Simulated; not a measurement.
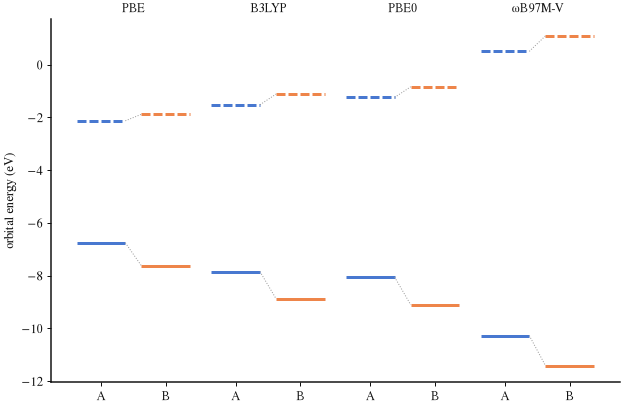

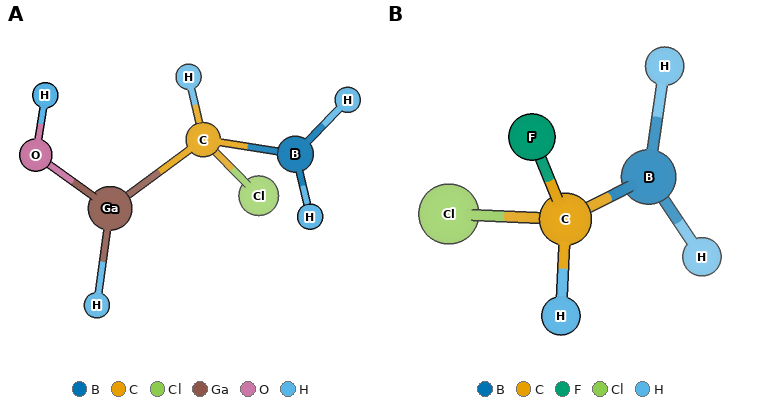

One change: A, CH₅BClGaO (SMILES B[C@@H](Cl)[GaH][OH]), becomes B, CH₃BClF (SMILES B[C@@H](F)Cl). GaH₂O (bound through Ga) on C is replaced by F. HOMO (solid) and LUMO (dashed) computed in def2-TZVPP at PBE0-D4/def2-TZVP geometries, both minima by their frequencies, gas phase. Empty levels above zero depend strongly on the basis.

What does the change do to HOMO and LUMO?

PBE: the HOMO falls by 0.88 eV, the LUMO rises by 0.25 eV, and the separation goes from 4.63 to 5.75 eV. B3LYP: the HOMO falls by 1.03 eV, the LUMO rises by 0.41 eV, and the separation goes from 6.33 to 7.77 eV. PBE0: the HOMO falls by 1.05 eV, the LUMO rises by 0.40 eV, and the separation goes from 6.82 to 8.27 eV. ωB97M-V: the HOMO falls by 1.14 eV, the LUMO rises by 0.59 eV, and the separation goes from 10.78 to 12.50 eV.

Do the functionals agree on the effect?

They agree on the direction for both levels; the HOMO shift lies between −1.14 and −0.88 eV and the LUMO shift between 0.25 and 0.59 eV, while the separations themselves differ by up to 6.8 eV between functionals.

Note: one conformer of each flexible molecule.
